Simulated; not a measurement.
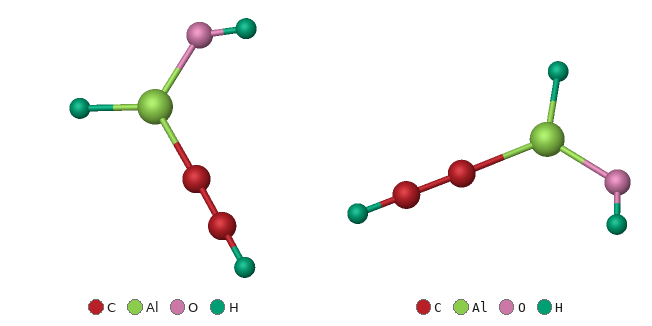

Both panels show the same species.

The computed structure is the end point of a PBE-D4/def2-SVP optimisation. No frequency run is at hand to confirm it as a minimum.

What does the picture show?

Formula C₂H₃AlO. This geometry has Cs symmetry. All atoms lie on one plane. Coordination: 2 C linear; 1 Al trigonal planar; 1 O bent.

Timing: the calculation behind this (7 atoms in its input) took 10 s on 2 threads of Arm Neoverse V2. The host was shared, so the time is rough. The program was a development build.
